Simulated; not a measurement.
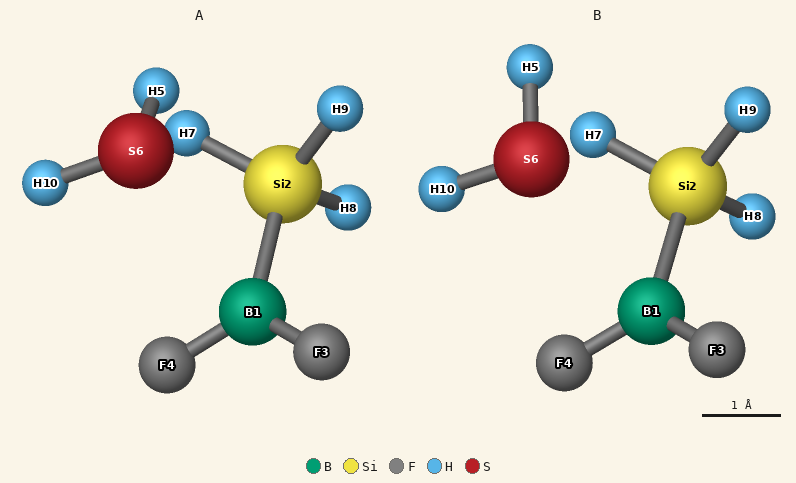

Two geometries of BSiH5SF2, drawn at one scale. One is the start of a relaxation, the other its converged end. A ball-and-stick model, seen from a free direction.

The calculation used an electronic-structure code, RKS PBE0-D4/6-31G*. Settings: no spin polarisation; force threshold 0.03 eV/Å; at most 50 steps.

Question: Which geometry has the lower energy?

Answer: Structure B is the relaxed one. The run was meant to prepare an end point of a later path (reaction) calculation, from a guessed geometry; whether the relaxed structure still is that end point isn't judged here. After 8 geometry steps the energy has fallen by 0.085 eV. Largest force component: 0.83 eV/Å at the start, 0.0079 eV/Å at the end. The largest move after the best rigid fit is that of H5, 0.65 Å. Largest moves by element: H 0.65 Å, Si 0.16 Å, S 0.12 Å, F 0.07 Å, B 0.02 Å. Some distances before and after: B1–Si2 1.978 → 2.028 Å, H5–S6 1.354 → 1.345 Å, B1–F4 1.321 → 1.326 Å.

Limits of the set-up: the start holds two separate molecules, 2.4 Å apart at their closest, whose relative position is a soft coordinate.

Cost: the PBE0-D4/6-31G* relaxation behind this (10 atoms in its input) took 19 s (wall time) on 2 threads of Intel Xeon Platinum 8488C (Sapphire Rapids), with a peak memory of 0.22 GiB. The host was shared, so the time is rough. The program was a development build.
